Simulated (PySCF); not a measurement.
**C₅H₉OPSi₂: density, localisation and related maps**

```yaml
atoms:
  - { symbol: C, position_ang: [3.3334, -0.4803, 3.8178] }
  - { symbol: C, position_ang: [2.8084, -0.4967, 2.7326] }
  - { symbol: C, position_ang: [2.2221, -0.5044, 1.5083] }
  - { symbol: C, position_ang: [1.7089, -0.5080, 0.4069] }
  - { symbol: Si, position_ang: [0.8688, -0.4721, -1.2369] }
  - { symbol: Si, position_ang: [-1.4439, -0.3572, -0.9381] }
  - { symbol: P, position_ang: [-2.7007, 0.0336, -2.7437] }
  - { symbol: O, position_ang: [-1.8691, 0.9211, -0.0269] }
  - { symbol: C, position_ang: [-1.4576, 1.2084, 1.2724] }
  - { symbol: H, position_ang: [3.7905, -0.4687, 4.7613] }
  - { symbol: H, position_ang: [1.3131, -1.6751, -1.9564] }
  - { symbol: H, position_ang: [1.4457, 0.6965, -1.9262] }
  - { symbol: H, position_ang: [-1.9677, -1.5962, -0.3212] }
  - { symbol: H, position_ang: [-2.1935, -1.0598, -3.4207] }
  - { symbol: H, position_ang: [-1.8092, 0.8953, -3.3576] }
  - { symbol: H, position_ang: [-1.7312, 0.3978, 1.9512] }
  - { symbol: H, position_ang: [-0.3741, 1.3455, 1.3165] }
  - { symbol: H, position_ang: [-1.9526, 2.1265, 1.5889] }
```

Geometry: GFN2-xTB.

The calculation used PBE0/pcSseg-1, SCF density, gas phase, non-relativistic (PySCF).

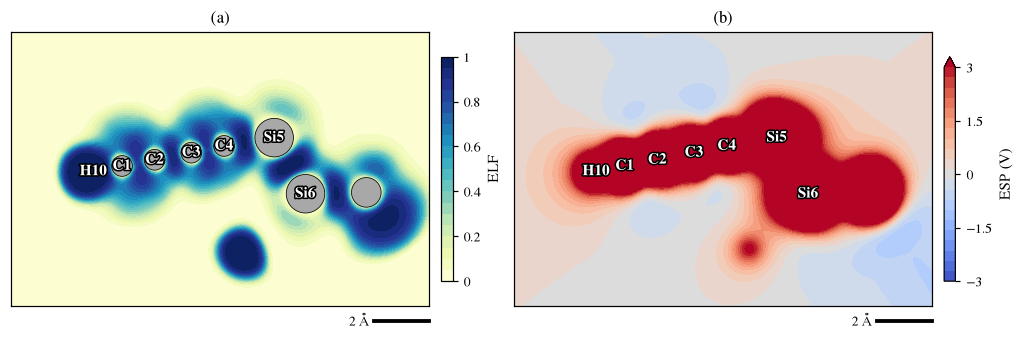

Figure 1. (a) electron localisation function; (b) molecular electrostatic potential on the plane of atoms C4, Si5 and Si6. Grey discs cover the atomic cores in the ELF map.

> What does the map show?

Atoms in the plane: C, Si and H. C–C (1.21 Å): the ELF peaks at about 0.85 between the atoms: a multiple bond. C–Si (1.85 Å): the ELF peaks at about 0.95 between the atoms: localised, covalent bonding. Si–Si (2.33 Å): the ELF peaks at about 1 between the atoms; a covalent bond. C–H (1.05 Å): the ELF climbs to about 1 towards the hydrogen, as it does in any bond to H (a covalent bond by its length). The ELF also peaks beside P7, away from the bonds: lone-pair regions. In this plane, outside the dense part of the molecule, the potential is most negative (−0.9 V) near P7, which lies off the plane.

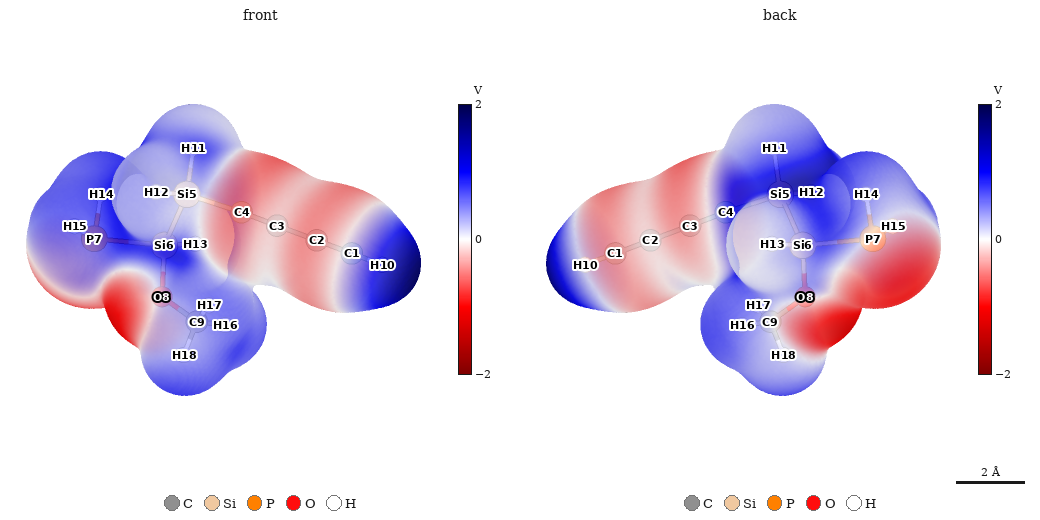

Figure 2. The molecular electrostatic potential painted on the density surface at 0.002 e/bohr³, seen from the front and from behind; red is negative and blue positive.

> Where is the surface potential most negative and most positive?

The most negative region (about −1.2 V) lies over O8, the most positive (about +1.8 V) over H10. O8 is a likely acceptor of a hydrogen bond.

> How polar is the molecule by this calculation?

Its dipole moment is 1.46 D.

Cost: the PBE0/pcSseg-1 NMR shielding run behind this (18 atoms in its input) took 2.6 min (wall time) on one thread of AMD EPYC, with a peak memory of 1.1 GiB. The host was shared, so the time is rough.
